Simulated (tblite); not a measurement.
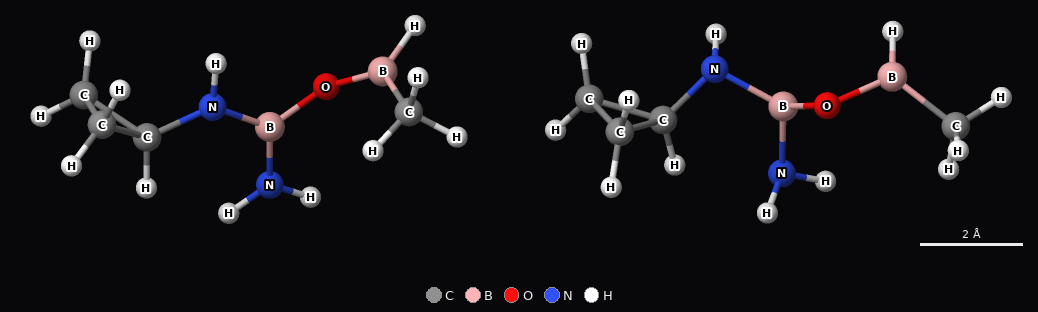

Two geometries of C$_{4}$H$_{12}$B$_{2}$N$_{2}$O, drawn at one scale. One is the start of a relaxation, the other its converged end. Style: ball-and-stick. Shown at a tilt.

Method: GFN2-xTB geometry optimisation, gas phase in tblite 0.8.0. 

Question: Which geometry has the lower energy?

Answer: The left one is the relaxed one. The largest move after the best rigid fit is that of an H atom, 1.99 Å. Largest moves by element: H 1.99 Å, O 1.87 Å, N 0.82 Å, B 0.80 Å, C 0.74 Å. Near-neighbour distances that change, for instance: B–O 1.457 → 1.309 Å, B–N 1.539 → 1.412 Å, B–O 1.489 → 1.364 Å, H–N 1.049 → 1.008 Å. Among the angles between lasting bonds that change: B–O–B 106.9° → 146.7°, B–N–C 106.5° → 129.2°, B–N–H 109.9° → 124.4°. Among other motions, torsion angles change about B–O by about 130°. After 167 geometry steps the energy has fallen by 313.6 kJ/mol. Cost: 2 s on 1 thread of Arm Neoverse N1 (shared host).
